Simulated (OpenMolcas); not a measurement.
**AlBNH5 (SMILES B[NH][AlH2]): RI-MP2/ANO-XS-VDZP (DKH2, RICD fitting)**

What is the energy difference between two shapes of AlBNH5 at RI-MP2/ANO-XS-VDZP (DKH2, RICD fitting)? 

Program for the calculation: OpenMolcas 26.06.

1 further run of the same task is left out (set aside as unsound or not needed).

## Step 1: The system as given

AlBNH5: 8 atoms, total charge 0, spin state singlet. As SMILES, `B[NH][AlH2]`. The shape comes from GFN2-xTB, which is rough for such elements, and wasn't checked as a minimum.

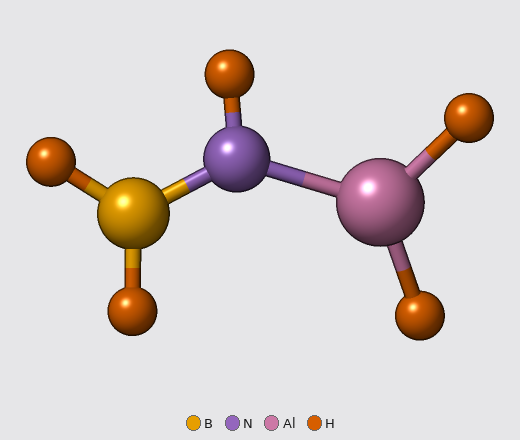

Viewed from a chosen angle; boron amber, nitrogen purple, aluminium pink, hydrogen orange.

## Step 2: A single-point energy at RI-MP2/ANO-XS-VDZP (DKH2, RICD fitting)

Contents of job.inp:

```
* AlBH5N RI-MP2

&GATEWAY
 Coord
 8
 angstrom
 B       -0.818780       1.046570      -0.702890
 N       -0.333660       0.187420       0.305480
 Al       0.979030      -1.052340       0.420150
 H       -1.727350       1.757990      -0.484580
 H       -0.294800       1.028500      -1.752190
 H       -0.857420       0.263900       1.179000
 H        2.241050      -1.088840      -0.463590
 H        0.811930      -2.143210       1.498630
 Basis=ANO-XS-VDZP
 Group=NoSym
 RICD
 aCD

&SEWARD
 Relativistic=R02E00

&SCF
 PrOrbitals=0

&MBPT2
 Frozen=7
```

Command:

```sh
$ export MOLCAS_MEM=1860
$ pymolcas job.inp > job.log
```

The program printed:

```text
--- Start Module: gateway ---
[...]
--- Stop Module: gateway /rc=_RC_ALL_IS_WELL_ ---
[...]
      Basis functions           71
[...]
--- Start Module: scf ---
[...]
       Convergence after  10 Iterations
[...]
::    Total SCF energy                               -324.4603947672
[...]
      Total spin, S                                     0.0000000000
[...]
      Total electronic charge=   30.000000
      Total            charge=   -0.000000
[...]
      Dipole Moment (debye):
      Origin of the operator (angstrom)=    0.2263   -0.2530    0.1377
                   X= -8.9889E-02               Y= -2.8255E-01               Z=  1.0780E+00           Total=  1.1180E+00
      Quadrupole Moment (debye*angstrom):
[...]
--- Stop Module: scf /rc=_RC_ALL_IS_WELL_ ---
[...]
--- Start Module: mbpt2 ---
[...]
WARNING!
Default frozen orbitals as non valence orbitals is overwritten by user input.
Default values:   4
[...]
       Reference weight ( Cref**2 )         =        0.89683
::    Total MBPT2 energy                             -324.7802297392
[...]
--- Stop Module: mbpt2 /rc=_RC_ALL_IS_WELL_ ---
[...]
```

Wall time 2.8 s (1 thread of Arm Neoverse V1, shared host).

## Step 3: The distorted shape

Contents of job.input:

```
&gateway
coord
8
angstrom
B       -0.783708       1.036302      -0.717628
N       -0.322194       0.266011       0.386775
Al       0.920869      -1.154654       0.468939
H       -1.725407       1.702382      -0.657199
H       -0.339748       0.994348      -1.751177
H       -0.870872       0.273953       1.190225
H        2.235891      -1.110504      -0.518684
H        0.809773      -2.199296       1.482693
basis
ANO-XS-VDZP
group
NoSym
ricd
acd
&seward
relativistic
R02E00
&scf
prorbitals
0
&mbpt2
frozen
7
```

Command:

```sh
$ export MOLCAS_MEM=1860
$ pymolcas job.input > job.log
```

The program printed:

```text
--- Start Module: gateway ---
[...]
--- Stop Module: gateway /rc=_RC_ALL_IS_WELL_ ---
[...]
      Basis functions           71
[...]
--- Start Module: scf ---
[...]
       Convergence after  11 Iterations
[...]
::    Total SCF energy                               -324.4476808078
[...]
      Total spin, S                                     0.0000000000
[...]
      Total electronic charge=   30.000000
      Total            charge=   -0.000000
[...]
      Dipole Moment (debye):
      Origin of the operator (angstrom)=    0.2072   -0.2869    0.1738
                   X= -3.4544E-01               Y= -1.0246E+00               Z=  1.3245E+00           Total=  1.7098E+00
      Quadrupole Moment (debye*angstrom):
[...]
--- Stop Module: scf /rc=_RC_ALL_IS_WELL_ ---
[...]
--- Start Module: mbpt2 ---
[...]
WARNING!
Default frozen orbitals as non valence orbitals is overwritten by user input.
Default values:   4
[...]
       Reference weight ( Cref**2 )         =        0.89655
::    Total MBPT2 energy                             -324.7677669553
[...]
--- Stop Module: mbpt2 /rc=_RC_ALL_IS_WELL_ ---
[...]
```

Wall time 2.8 s (1 thread of Arm Neoverse V1, shared host).

## Step 4: Summary of results

Level: RI-MP2/ANO-XS-VDZP (DKH2, RICD fitting), 7 core orbitals frozen.

```
                                                    quantity          value
                                   first shape: total energy  -324.78023 Eh
             first shape: dipole moment (mean-field density)         1.12 D
            first shape: HOMO energy (Hartree–Fock orbitals)      -11.50 eV
            first shape: LUMO energy (Hartree–Fock orbitals)        1.59 eV
          first shape: HOMO–LUMO gap (Hartree–Fock orbitals)       13.09 eV
    first shape: correlation energy (7 core orbitals frozen)     -319.8 mEh
                               distorted shape: total energy  -324.76777 Eh
         distorted shape: dipole moment (mean-field density)         1.71 D
        distorted shape: HOMO energy (Hartree–Fock orbitals)      -11.40 eV
        distorted shape: LUMO energy (Hartree–Fock orbitals)        1.48 eV
      distorted shape: HOMO–LUMO gap (Hartree–Fock orbitals)       12.88 eV
distorted shape: correlation energy (7 core orbitals frozen)     -320.1 mEh
                      energy change with the atoms displaced       0.339 eV
```

With the atoms displaced the energy rises by 0.34 eV (32.7 kJ/mol). The first shape isn't relaxed at this level, so the change isn't measured from a minimum. Mulliken charges (distorted shape) of the mean-field density run from -0.62 on N2 to +0.68 on Al3; they depend strongly on the basis.
